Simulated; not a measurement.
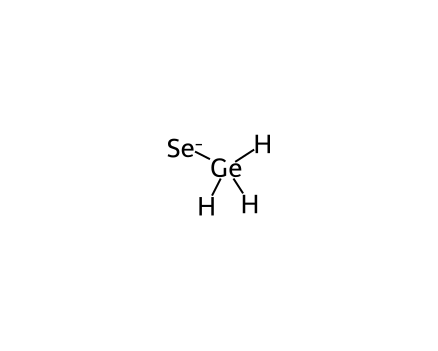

Simulated data, not a measurement (program: the program).

Skeletal drawing of a molecule. The species has charge −1 and is a spin singlet.

**Write the SMILES.**

[GeH3][Se-]

**What is the molecular formula?**

GeH3Se, charge -1.

Time and hardware: the PBE0-D4/def2-TZVPD relaxation behind this (5 atoms in its input) needed 13 s of wall time on 2 threads of AMD EPYC 9R14. The host was shared with other jobs. The program was a development build.
